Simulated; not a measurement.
# States layer by layer in H/Mg(0001)

The density of states of H/Mg(0001), projected onto the atoms of each layer (PBE, 6 × 6 k-points in the plane). Symbols along the top name the layers, the dashed line is the Fermi level. The brightest or darkest 1 % of values share one colour.

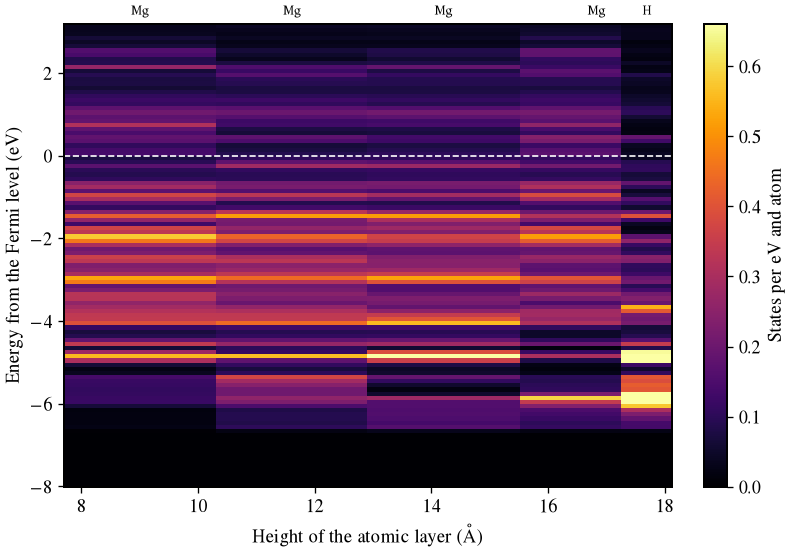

The filled H states in this window gather around −5.7 eV: 45 % of them lie within 0.75 eV of it. Within 1 eV of the Fermi level the Mg layer at 16.8 Å has the most states, 0.19 per eV and atom, and the H layer at 17.7 Å (one atom a cell, where full layers have four) the fewest, 0.07. There is one H atom to 35.7 Å² of surface. H sits on the upper face alone, in fcc hollows; whether it would rather sit elsewhere isn't told here. The lower face is bare. Only some of the empty bands were computed, so the map stops below the last of them and may lack states near its top.

Run time: 2.7 min on 2 threads of Arm Neoverse N1, shared host (relaxation of atoms and DOS, PBE, Mg16H, 17 atoms, k-mesh 6×6×1, cutoff 420 eV).
